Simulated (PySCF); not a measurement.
# Pb: atomic calculation

- system: Pb, configuration 1s2 2s2 2p6 3s2 3p6 3d10 4s2 4p6 4d10 4f14 5s2 5p6 5d10 6s2 6p1 7s1, multiplicity 3.
- method: unrestricted PW91, aug-cc-pwCVDZ-PP with ECP60, scalar-relativistic core potential (PySCF)

## Input file
```python
from pyscf import gto, scf, dft, mp, cc
mol = gto.M(atom="Pb 0 0 0", charge=0, spin=2, symmetry="D2h",
            basis="aug-cc-pwCVDZ-PP",
            ecp="aug-cc-pwCVDZ-PP")
mf = dft.UKS(mol, xc="PW91,PW91")
mf.irrep_nelec = {'Ag': (5, 4), 'B1g': (1, 1), 'B2g': (1, 1), 'B3g': (1, 1), 'B1u': (1, 1), 'B2u': (2, 1), 'B3u': (1, 1)}
mf.kernel()
```

The script is an equivalent of what the driver set up; the driver started from orbitals of its own, so the log can be shorter than this script's would be, and it computed the properties (radii, ⟨L²⟩, response) afterwards. It held the occupations shell by shell, which the script's counts by irreducible representation don't always enforce.

Hardware: 1 CPU thread, shared host.

## Output (extracts)
```
damping factor = 0
level_shift factor = 0
DIIS = <class 'pyscf.scf.diis.CDIIS'>
diis_start_cycle = 1
diis_space = 10
diis_damp = 0
SCF conv_tol = 1e-09
SCF conv_tol_grad = None
number electrons alpha = 12  beta = 10
XC functionals = PW91,PW91
    J. P. Perdew. In P. Ziesche and H. Eschrig, editors, Proceedings of the 75. WE-Heraeus-Seminar and 21st Annual International Symposium on Electronic Structure of Solids, 11. Berlin, 1991. Akademie Verlag.
    J. P. Perdew, J. A. Chevary, S. H. Vosko, K. A. Jackson, M. R. Pederson, D. J. Singh, and C. Fiolhais.,  Phys. Rev. B 46, 6671 (1992)
    J. P. Perdew, J. A. Chevary, S. H. Vosko, K. A. Jackson, M. R. Pederson, D. J. Singh, and C. Fiolhais.,  Phys. Rev. B 48, 4978 (1993)
    J. P. Perdew. In P. Ziesche and H. Eschrig, editors, Proceedings of the 75. WE-Heraeus-Seminar and 21st Annual International Symposium on Electronic Structure of Solids, 11. Berlin, 1991. Akademie Verlag.
    J. P. Perdew, J. A. Chevary, S. H. Vosko, K. A. Jackson, M. R. Pederson, D. J. Singh, and C. Fiolhais.,  Phys. Rev. B 46, 6671 (1992)
    J. P. Perdew, J. A. Chevary, S. H. Vosko, K. A. Jackson, M. R. Pederson, D. J. Singh, and C. Fiolhais.,  Phys. Rev. B 48, 4978 (1993)
cycle= 1 E= -192.800563020149  delta_E= -0.0119  |g|= 0.0211  |ddm|= 0.975
cycle= 2 E= -192.80061670564  delta_E= -5.37e-05  |g|= 0.017  |ddm|= 0.0843
cycle= 3 E= -192.800685254062  delta_E= -6.85e-05  |g|= 0.00107  |ddm|= 0.0407
cycle= 4 E= -192.800686533635  delta_E= -1.28e-06  |g|= 0.000218  |ddm|= 0.01
cycle= 5 E= -192.800686698223  delta_E= -1.65e-07  |g|= 3.77e-05  |ddm|= 0.0033
cycle= 6 E= -192.800686708397  delta_E= -1.02e-08  |g|= 2.07e-06  |ddm|= 0.0011
cycle= 7 E= -192.800686708403  delta_E= -6.85e-12  |g|= 9.37e-08  |ddm|= 2.55e-05
converged SCF energy = -192.800686708403  <S^2> = 2.0009782  2S+1 = 3.0006521
```

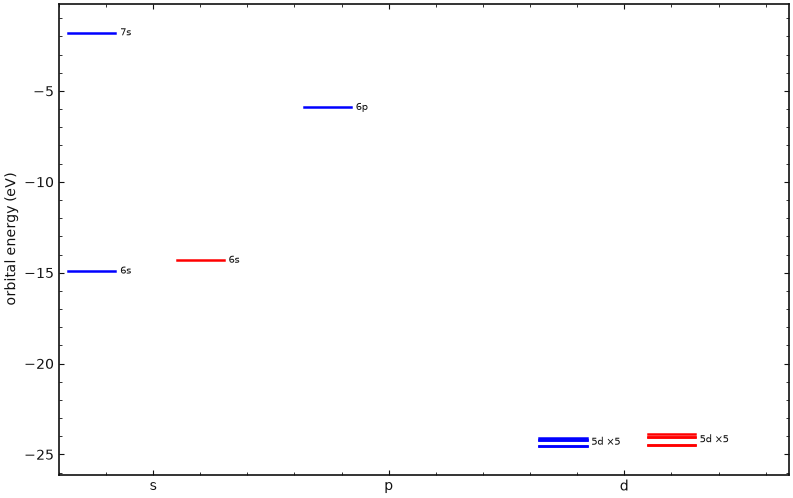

Fig. 1: Orbital energies of the mean field, from the top down to −24.5 eV, by angular momentum, α spin at the left of each column and β at the right; ×n counts the orbitals under one label. Empty levels that the record names by l alone aren't drawn. The highest filled orbital is 7s α at −1.79 eV, the lowest empty one p α at −5.79 eV.

## Key numbers

| quantity | value |
| --- | --- |
| outcome | converged |
| total energy (valence electrons, under a core potential) | −192.800687 hartree |
| ⟨S²⟩ | 2.001 |
| ⟨L²⟩ | 2.02 |
| SCF iterations | 7 |
| CPU time | 1.5 s (integrals apart) |

## Remarks

The driver held the occupations shell by shell, and empty p levels lie below the filled 7s. This is not the ground configuration of the species.
